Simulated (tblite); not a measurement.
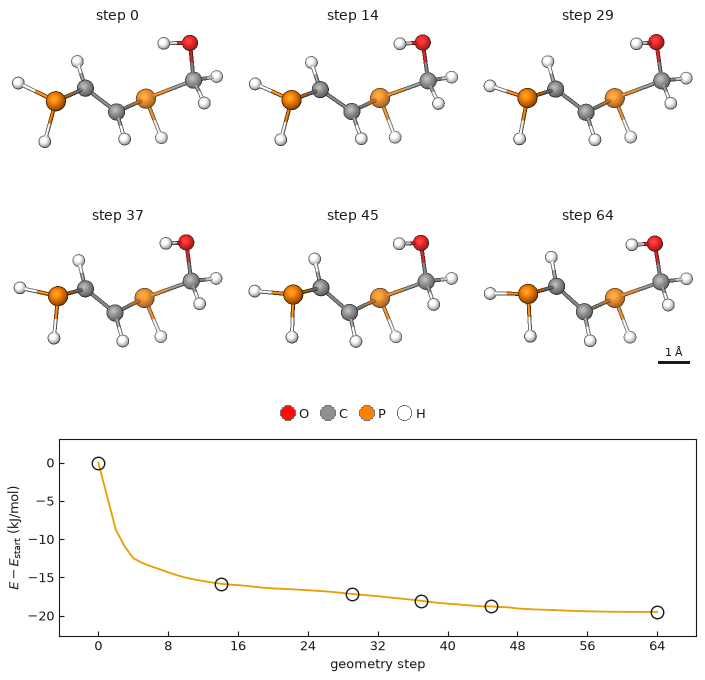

Frames of a relaxation of C$_{3}$H$_{8}$OP$_{2}$, marked on the history of the run. The picture is a ball-and-stick view, seen at a tilt.

Method: GFN2-xTB geometry optimisation, gas phase in tblite. 

Q: Describe the path.

A: After 64 geometry steps the energy has fallen by 19.5 kJ/mol. The atom that moves furthest after the best rigid fit is an H atom (0.63 Å). Largest moves by element: H 0.63 Å, P 0.25 Å, C 0.19 Å, O 0.17 Å. Near-neighbour distances that change, for instance: C–P 1.856 → 1.816 Å, H–P 1.419 → 1.394 Å, C–H 1.081 → 1.101 Å, C–P 1.870 → 1.886 Å. Bond angles that change, for instance: C–C–P 118.7° → 125.4°, P–C–H 119.6° → 114.4°, O–C–P 115.2° → 111.0°. Groups turn about C–P by about 35°, C–O by about 20°. The run took 0.59 s on 1 thread of Arm Neoverse N1, with other jobs on the host. From step 0 to 14: the O atom moves most (0.11 Å), energy −15.8 kJ/mol. From step 14 to 29: an H atom moves most (0.16 Å), energy −1.34 kJ/mol. From step 29 to 37: an H atom moves most (0.19 Å), energy −0.90 kJ/mol. From step 37 to 45: an H atom moves most (0.15 Å), energy −0.73 kJ/mol. From step 45 to 64: an H atom moves most (0.11 Å), energy −0.73 kJ/mol.
